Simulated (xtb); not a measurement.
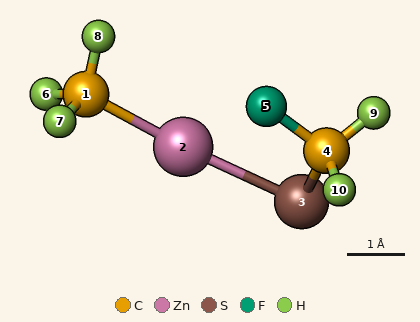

Figure 1. The structure (ball-and-stick view, seen at a tilt; atoms are numbered from 1 in the order of the input). Sticks mark near contacts.

C2H5FSZn: energy and gradient calculation

System: C2H5FSZn.
Method: GFN1-xTB (xtb 6.7.1).

The geometry comes from this level: GFN2-xTB.

Input file (coord):
```
$coord
     -3.266920729731     -2.786268889932      0.100136587344  c
      0.421900254584     -1.842464074249      0.063022366256  zn
      4.473510860304     -0.132772157516      0.093371367818  s
      2.969062097967      2.931324267258     -0.104785313610  c
      0.356836984113      2.653194376236     -0.255793328229  f
     -3.591934725905     -4.770840368753     -0.268567876832  h
     -4.072681052010     -2.324022982587      1.924780544238  h
     -4.233440053432     -1.684520764753     -1.329308945107  h
      3.577553910097      3.917251078259     -1.813475675497  h
      3.366112454012      4.039119516036      1.590639170881  h
$end
```

Command:
```bash
xtb coord --grad --gfn1 --json -c 0 -u 0 > xtb.out 2> xtb.err
```

The program's output:
```
* xtb version 6.7.1
   ID    Z sym.   atoms
    1    6 c      1, 4
    2   30 zn     2
    3   16 s      3
    4    9 f      5
    5    1 h      6-10

           -------------------------------------------------
          |                Calculation Setup                |
           -------------------------------------------------

          program call               : xtb coord --grad --gfn1 --json -c 0 -u 0
          coordinate file            : coord
          omp threads                :                     1

########################################################################
[WARNING] Please study the warnings concerning your input carefully
-1- prog_main_parseArguments: The use of '--gfn1' is discouraged, please use '--gfn 1' next time
########################################################################

           -------------------------------------------------
          |                 G F N 1 - x T B                 |
           -------------------------------------------------

      * Hamiltonian:
        H0-scaling (s, p, d)           1.850000    2.250000    2.000000
        zeta-weighting                 0.000000
      * Dispersion:
        s8                             2.400000
        a1                             0.630000
        a2                             5.000000
        s9                             0.000000
      * Repulsion:
        kExp                           1.500000
        rExp                           1.000000
      * Coulomb:
        alpha                          2.000000
        third order                    atomic
        anisotropic                    false
      * Halogen bond correction:
        rad-scale                      1.300000
        damping                        0.440000

          ...................................................
          :                      SETUP                      :
          :.................................................:
          :  # basis functions                  36          :
          :  # atomic orbitals                  35          :
          :  # shells                           21          :
          :  # electrons                        28          :
          :  # halogen bonds                     0          :
          :  max. iterations                   250          :
          :  Hamiltonian                  GFN1-xTB          :
          :  restarted?                      false          :
          :  GBSA solvation                  false          :
          :  PC potential                    false          :
          :  electronic temp.          300.0000000     K    :
          :  accuracy                    1.0000000          :
          :  -> integral cutoff          0.2500000E+02      :
          :  -> integral neglect         0.1000000E-07      :
          :  -> SCF convergence          0.1000000E-05 Eh   :
          :  -> wf. convergence          0.2000000E-04 e    :
          :  Broyden damping             0.4000000          :
          :  net charge                          0          :
          :  unpaired electrons                  0          :
          ...................................................

 iter      E             dE          RMSdq      gap      omega  full diag
   1    -16.5951742 -0.165952E+02  0.678E+00    3.48       0.0  T
   2    -16.6500444 -0.548703E-01  0.405E+00    4.30       1.0  T
   3    -16.6465795  0.346499E-02  0.135E+00    3.78       1.0  T
   4    -16.6505860 -0.400649E-02  0.346E-01    4.33       1.0  T
   5    -16.6521723 -0.158637E-02  0.626E-02    4.11       1.0  T
   6    -16.6521809 -0.862333E-05  0.120E-02    4.12       2.6  T
   7    -16.6521812 -0.268960E-06  0.367E-03    4.12       8.6  T
   8    -16.6521813 -0.635678E-07  0.474E-04    4.12      66.7  T
   9    -16.6521813 -0.971049E-09  0.159E-04    4.12     199.2  T
  10    -16.6521813 -0.420961E-10  0.582E-05    4.12     542.9  T

   *** convergence criteria satisfied after 10 iterations ***

         #    Occupation            Energy/Eh            Energy/eV
      -------------------------------------------------------------
         1        2.0000           -0.8496890             -23.1212
       ...           ...                  ...                  ...
         8        2.0000           -0.5021913             -13.6653
         9        2.0000           -0.5015266             -13.6472
        10        2.0000           -0.4989654             -13.5775
        11        2.0000           -0.4745809             -12.9140
        12        2.0000           -0.4585828             -12.4787
        13        2.0000           -0.3867409             -10.5238
        14        2.0000           -0.3812933             -10.3755 (HOMO)
        15                         -0.2299717              -6.2578 (LUMO)
        16                         -0.1657557              -4.5104
        17                         -0.1450127              -3.9460
        18                         -0.1213204              -3.3013
        19                         -0.1050906              -2.8597
       ...                                ...                  ...
        35                          0.7447929              20.2668
      -------------------------------------------------------------
                  HL-Gap            0.1513215 Eh            4.1177 eV
             Fermi-level           -0.3056325 Eh           -8.3167 eV

 SCC (total)                   0 d,  0 h,  0 min,  0.007 sec
 SCC setup                      ...        0 min,  0.000 sec (  0.950%)
 Dispersion                     ...        0 min,  0.000 sec (  0.368%)
 classical contributions        ...        0 min,  0.000 sec (  0.200%)
 integral evaluation            ...        0 min,  0.002 sec ( 25.705%)
 iterations                     ...        0 min,  0.002 sec ( 28.086%)
 molecular gradient             ...        0 min,  0.003 sec ( 43.333%)
 printout                       ...        0 min,  0.000 sec (  1.026%)

         :::::::::::::::::::::::::::::::::::::::::::::::::::::
         ::                     SUMMARY                     ::
         :::::::::::::::::::::::::::::::::::::::::::::::::::::
         :: total energy             -16.550371408921 Eh    ::
         :: gradient norm              0.025781100369 Eh/a0 ::
         :: HOMO-LUMO gap              4.117668021652 eV    ::
         ::.................................................::
         :: SCC energy               -16.652181277865 Eh    ::
         :: -> electrostatic           0.029506778533 Eh    ::
         :: repulsion energy           0.104918076506 Eh    ::
         :: dispersion energy         -0.003108207562 Eh    ::
         :: halogen bond corr.         0.000000000000 Eh    ::
         :: add. restraining           0.000000000000 Eh    ::
         :: total charge               0.000000000000 e     ::
         :::::::::::::::::::::::::::::::::::::::::::::::::::::

           -------------------------------------------------
          |                Property Printout                |
           -------------------------------------------------

    * Orbital Energies and Occupations

         #    Occupation            Energy/Eh            Energy/eV
      -------------------------------------------------------------
         1        2.0000           -0.8496890             -23.1212
         2        2.0000           -0.8243939             -22.4329
         3        2.0000           -0.6419558             -17.4685
         4        2.0000           -0.6053134             -16.4714
         5        2.0000           -0.5810266             -15.8105
         6        2.0000           -0.5762947             -15.6818
         7        2.0000           -0.5583375             -15.1931
         8        2.0000           -0.5021913             -13.6653
         9        2.0000           -0.5015266             -13.6472
        10        2.0000           -0.4989654             -13.5775
        11        2.0000           -0.4745809             -12.9140
        12        2.0000           -0.4585828             -12.4787
        13        2.0000           -0.3867409             -10.5238
        14        2.0000           -0.3812933             -10.3755 (HOMO)
        15                         -0.2299717              -6.2578 (LUMO)
        16                         -0.1657557              -4.5104
        17                         -0.1450127              -3.9460
        18                         -0.1213204              -3.3013
        19                         -0.1050906              -2.8597
        20                         -0.0835448              -2.2734
        21                         -0.0748845              -2.0377
        22                         -0.0549273              -1.4946
        23                         -0.0197478              -0.5374
        24                          0.0093269               0.2538
        25                          0.0168014               0.4572
       ...                                ...                  ...
        35                          0.7447929              20.2668
      -------------------------------------------------------------
                  HL-Gap            0.1513215 Eh            4.1177 eV
             Fermi-level           -0.3056325 Eh           -8.3167 eV

  Mulliken/CM5 charges         n(s)   n(p)   n(d)
     1c    -0.23353 -0.41724   1.020  3.214  0.000
     2zn    0.37055  0.47226   1.134  0.495  0.000
     3s    -0.27849 -0.34398   1.915  4.373 -0.009
     4c     0.24190  0.17004   1.040  2.719  0.000
     5f    -0.27534 -0.31677   1.817  5.458  0.000
     6h     0.03616  0.08528   0.964  0.000  0.000
     7h     0.04244  0.09148   0.958  0.000  0.000
     8h     0.04548  0.09464   0.955  0.000  0.000
     9h     0.02559  0.08231   0.974  0.000  0.000
    10h     0.02524  0.08199   0.975  0.000  0.000

Wiberg/Mayer (AO) data.
largest (>0.10) Wiberg bond orders for each atom

 ---------------------------------------------------------------------------
     #   Z sym  total        # sym  WBO       # sym  WBO       # sym  WBO
 ---------------------------------------------------------------------------
     1   6 c    3.953 --     6 h    0.969     7 h    0.960     8 h    0.959
                             2 zn   0.825     3 s    0.227
     2  30 zn   1.874 --     1 c    0.825     3 s    0.801     5 f    0.125
     3  16 s    2.104 --     4 c    1.001     2 zn   0.801     1 c    0.227
     4   6 c    3.851 --     3 s    1.001    10 h    0.984     9 h    0.984
                             5 f    0.868
     5   9 f    1.077 --     4 c    0.868     2 zn   0.125
     6   1 h    1.002 --     1 c    0.969
     7   1 h    1.002 --     1 c    0.960
     8   1 h    1.001 --     1 c    0.959
     9   1 h    1.029 --     4 c    0.984
    10   1 h    1.029 --     4 c    0.984
 ---------------------------------------------------------------------------

Topologies differ in total number of bonds
Writing topology from bond orders to xtbtopo.mol

 dipole moment from electron density (au)
     X       Y       Z
  -0.2032   0.0570   0.0067  total (Debye):    0.537

           -------------------------------------------------
          | TOTAL ENERGY              -16.550371408921 Eh   |
          | GRADIENT NORM               0.025781100369 Eh/α |
          | HOMO-LUMO GAP               4.117668021652 eV   |
           -------------------------------------------------

------------------------------------------------------------------------
------------------------------------------------------------------------
 total:
 *  cpu-time:     0 d,  0 h,  0 min,  0.012 sec
 * ratio c/w:     0.999 speedup
 SCF:
 *  cpu-time:     0 d,  0 h,  0 min,  0.007 sec
 * ratio c/w:     0.999 speedup
```

Standard error:
```
normal termination of xtb
```

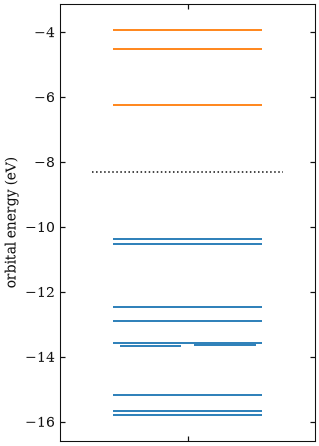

Figure 2. Orbital energies near the frontier; the dotted line parts filled from empty levels, and levels within 0.02 eV of each other stand side by side. Highest filled −10.38 eV, lowest empty −6.26 eV, 4.12 eV apart.

Summary:

| quantity | value |
| --- | --- |
| outcome | converged |
| electrons treated | 28 |
| total energy | −16.550371 hartree |
| dispersion energy | −0.003108 hartree |
| basis functions | 36 |
| largest force | 0.867 eV/Å |
| HOMO | −10.38 eV |
| LUMO | −6.26 eV |
| dipole moment | 0.54 D |
| hardware | 1 thread of Intel Xeon (Sapphire Rapids), 16 GiB of memory available, shared host |
| peak memory | 0.071 GiB |
